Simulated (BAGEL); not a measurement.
**CH3N (SMILES C[N]): levels of theory compared**

Wanted: a comparison of 3 runs (UHF/STO-3G, UHF/3-21G, UHF/def2-SVP) of CH3N. 

Program for the calculation: BAGEL 1.2.2.

3 further runs of the same task are left out: 2 that didn't finish, 1 set aside as unsound or not needed.

### Step 1. Starting point

CH3N: 5 atoms, total charge 0, spin state triplet. SMILES: `C[N]`. Geometry: relaxed at GFN2-xTB.

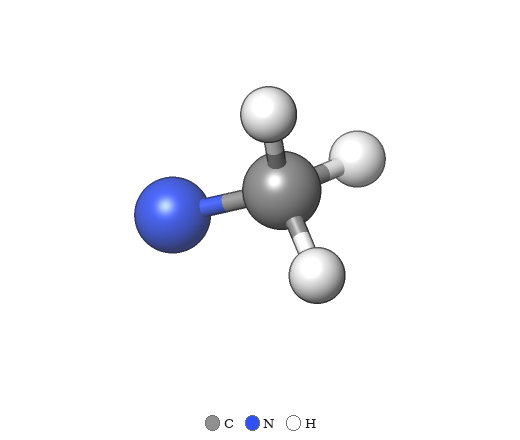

Viewed from a chosen angle; carbon grey, nitrogen blue, hydrogen white.

### Step 2. A single-point energy at UHF/STO-3G (density fitting with qzvpp-jkfit) (run 1)

input.json

```json
{ "bagel" : [

{
  "title" : "molecule",
  "basis" : "sto-3g",
  "df_basis" : "qzvpp-jkfit",
  "angstrom" : "false",
  "geometry" : [
    { "atom" : "C", "xyz" : [ -0.04939744, -0.01755556, -0.01341706 ] },
    { "atom" : "N", "xyz" : [  2.27872625,  0.81029566,  0.61756250 ] },
    { "atom" : "H", "xyz" : [ -1.53296473,  1.25738597,  0.71658415 ] },
    { "atom" : "H", "xyz" : [ -0.28024638, -0.13012654, -2.08550175 ] },
    { "atom" : "H", "xyz" : [ -0.41609880, -1.91999954,  0.76479106 ] }
  ]
},
{ "title" : "uhf", "nopen" : 2 },
{ "title" : "print", "file" : "orbitals.molden", "orbitals" : "true" }

]}
```

Launch:

```bash
$ BAGEL_NUM_THREADS=1 BAGEL input.json > input.out
```

The program printed:

```text
* using 1 threads per process

  ===============================================================
  ===============================================================

  *** Geometry ***

  { "atom" : "C", "xyz" : [     -0.049397,     -0.017556,     -0.013417 ] },
  { "atom" : "N", "xyz" : [      2.278726,      0.810296,      0.617563 ] },
  { "atom" : "H", "xyz" : [     -1.532965,      1.257386,      0.716584 ] },
  { "atom" : "H", "xyz" : [     -0.280246,     -0.130127,     -2.085502 ] },
  { "atom" : "H", "xyz" : [     -0.416099,     -1.920000,      0.764791 ] },

  Number of auxiliary basis functions:      206

  Since a DF basis is specified, we compute 2- and 3-index integrals:
    o Being stored without compression. Storage requirement is 0.000 GB

  Number of basis functions:       13
  Number of electrons      :       16

    * METHOD: MOLECULE                             0.03

  *** Open-shell HF ***

  === Nuclear Repulsion ===
    31.4508343646

      * DIIS with orbital gradients will be used.

  === UHF iteration (sto-3g) ===
      0        -92.76754402          0.06159337           0.00
      1        -92.83110017          0.01623404           0.00
      2        -92.83822533          0.00540569           0.00
      3        -92.83917501          0.00179639           0.00
      4        -92.83934195          0.00011686           0.00
      5        -92.83935068          0.00002416           0.00
      6        -92.83935280          0.00000832           0.00
      7        -92.83935313          0.00000348           0.00
      8        -92.83935324          0.00000149           0.00
      9        -92.83935324          0.00000104           0.00
     10        -92.83935325          0.00000012           0.00
     11        -92.83935325          0.00000004           0.00
     12        -92.83935325          0.00000001           0.00
    * SCF iteration converged.

    * S^2 (UHF) is 2.0152

    * Permanent dipole moment:
           (    0.591972,     0.210496,     0.160434) a.u.

    * METHOD: UHF                                  0.05

    * METHOD: PRINT                                0.00

  ===============================================================
```

Wall time 0.2 s (1 thread of Arm Neoverse V1, shared host).

### Step 3. A single-point energy at UHF/3-21G (density fitting with qzvpp-jkfit) (run 2)

input.json

```json
{ "bagel" : [

{
  "title" : "molecule",
  "basis" : "3-21g",
  "df_basis" : "qzvpp-jkfit",
  "angstrom" : true,
  "geometry" : [
    { "atom" : "C", "xyz" : [      -0.026140,      -0.009290,      -0.007100 ] },
    { "atom" : "N", "xyz" : [       1.205850,       0.428790,       0.326800 ] },
    { "atom" : "H", "xyz" : [      -0.811210,       0.665380,       0.379200 ] },
    { "atom" : "H", "xyz" : [      -0.148300,      -0.068860,      -1.103600 ] },
    { "atom" : "H", "xyz" : [      -0.220190,      -1.016020,       0.404710 ] }
  ]
},

{
  "title" : "uhf",
  "nopen" : 2
},

{
  "title" : "print",
  "file" : "orbitals.molden",
  "orbitals" : true
}

]}
```

Launch:

```bash
$ BAGEL_NUM_THREADS=1 BAGEL input.json > input.out
```

The program printed:

```text
* using 1 threads per process

  ===============================================================
  ===============================================================

  *** Geometry ***

  { "atom" : "C", "xyz" : [     -0.049397,     -0.017556,     -0.013417 ] },
  { "atom" : "N", "xyz" : [      2.278726,      0.810296,      0.617562 ] },
  { "atom" : "H", "xyz" : [     -1.532965,      1.257386,      0.716584 ] },
  { "atom" : "H", "xyz" : [     -0.280246,     -0.130127,     -2.085502 ] },
  { "atom" : "H", "xyz" : [     -0.416099,     -1.920000,      0.764791 ] },

  Number of auxiliary basis functions:      206

  Since a DF basis is specified, we compute 2- and 3-index integrals:
    o Being stored without compression. Storage requirement is 0.001 GB

  Number of basis functions:       24
  Number of electrons      :       16

    * METHOD: MOLECULE                             0.03

  *** Open-shell HF ***

  === Nuclear Repulsion ===
    31.4508343771

      * DIIS with orbital gradients will be used.

  === UHF iteration (3-21g) ===
      0        -93.37762186          0.06129876           0.00
      1        -93.45538378          0.02174629           0.00
      2        -93.46963452          0.00934006           0.00
      3        -93.47198368          0.00344345           0.00
      4        -93.47278557          0.00057310           0.00
      5        -93.47280397          0.00011268           0.00
      6        -93.47281107          0.00001879           0.00
      7        -93.47281219          0.00000537           0.00
      8        -93.47281255          0.00000280           0.00
      9        -93.47281268          0.00000104           0.00
     10        -93.47281268          0.00000060           0.00
     11        -93.47281268          0.00000023           0.00
     12        -93.47281268          0.00000005           0.00
     13        -93.47281268          0.00000001           0.00
     14        -93.47281268          0.00000001           0.00
    * SCF iteration converged.

    * S^2 (UHF) is 2.0195

    * Permanent dipole moment:
           (    0.807851,     0.287260,     0.218934) a.u.

    * METHOD: UHF                                  0.08

    * METHOD: PRINT                                0.00

  ===============================================================
```

It took 0.24 s on 1 thread of Arm Neoverse V1, shared host.

### Step 4. The energy at UHF/def2-SVP (density fitting with qzvpp-jkfit) (run 3)

input.json

```json
{ "bagel": [

{
  "title": "molecule",
  "basis": "svp",
  "df_basis": "qzvpp-jkfit",
  "angstrom": true,
  "geometry": [
    { "atom": "C", "xyz": [      -0.026140,      -0.009290,      -0.007100 ] },
    { "atom": "N", "xyz": [       1.205850,       0.428790,       0.326800 ] },
    { "atom": "H", "xyz": [      -0.811210,       0.665380,       0.379200 ] },
    { "atom": "H", "xyz": [      -0.148300,      -0.068860,      -1.103600 ] },
    { "atom": "H", "xyz": [      -0.220190,      -1.016020,       0.404710 ] }
  ]
},

{ "title": "uhf", "nopen": 2 },

{ "title": "print", "file": "orbitals.molden", "orbitals": true }

]}
```

Launch:

```bash
$ BAGEL_NUM_THREADS=1 BAGEL input.json > input.out
```

The program printed:

```text
* using 1 threads per process

  ===============================================================
  ===============================================================

  *** Geometry ***

  { "atom" : "C", "xyz" : [     -0.049397,     -0.017556,     -0.013417 ] },
  { "atom" : "N", "xyz" : [      2.278726,      0.810296,      0.617562 ] },
  { "atom" : "H", "xyz" : [     -1.532965,      1.257386,      0.716584 ] },
  { "atom" : "H", "xyz" : [     -0.280246,     -0.130127,     -2.085502 ] },
  { "atom" : "H", "xyz" : [     -0.416099,     -1.920000,      0.764791 ] },

  Number of auxiliary basis functions:      206

  Since a DF basis is specified, we compute 2- and 3-index integrals:
    o Being stored without compression. Storage requirement is 0.003 GB

  Number of basis functions:       43
  Number of electrons      :       16

    * METHOD: MOLECULE                             0.04

  *** Open-shell HF ***

  === Nuclear Repulsion ===
    31.4508343771

      * DIIS with orbital gradients will be used.

  === UHF iteration (svp) ===
      0        -93.81151698          0.03727698           0.01
      1        -93.90407837          0.01628565           0.01
      2        -93.92157422          0.00601118           0.01
      3        -93.92474949          0.00251978           0.01
      4        -93.92576940          0.00039295           0.01
      5        -93.92579802          0.00012326           0.01
      6        -93.92580609          0.00002140           0.01
      7        -93.92580722          0.00000651           0.01
      8        -93.92580751          0.00000184           0.01
      9        -93.92580753          0.00000057           0.01
     10        -93.92580754          0.00000019           0.01
     11        -93.92580754          0.00000011           0.01
     12        -93.92580754          0.00000006           0.01
     13        -93.92580754          0.00000002           0.01
     14        -93.92580754          0.00000001           0.01
    * SCF iteration converged.

    * S^2 (UHF) is 2.0212

    * Permanent dipole moment:
           (    0.755662,     0.268701,     0.204793) a.u.

    * METHOD: UHF                                  0.13

    * METHOD: PRINT                                0.01

  ===============================================================
```

Run time: 0.3 s. Hardware: 1 thread of Arm Neoverse V1, shared host.

### Step 5. The series

```
run                                            level  energy (Eh)  dipole moment (D)   ⟨S²⟩  wall time
  1    UHF/STO-3G (density fitting with qzvpp-jkfit)   -92.839353               1.65  2.015      0.2 s
  2     UHF/3-21G (density fitting with qzvpp-jkfit)   -93.472813               2.25  2.019     0.24 s
  3  UHF/def2-SVP (density fitting with qzvpp-jkfit)   -93.925808               2.10  2.021      0.3 s
```

### Step 6. Summary of results

```
            quantity         value
 run 3: total energy  -93.92581 Eh
run 3: dipole moment        2.10 D
         run 3: ⟨S²⟩         2.021
```

In words: The dipole moment (its size) runs from 1.65 D (UHF/STO-3G) to 2.25 D (UHF/3-21G). In run 1 the basis is minimal, so the values are rough. All runs together took 0.74 s, the longest 0.3 s.
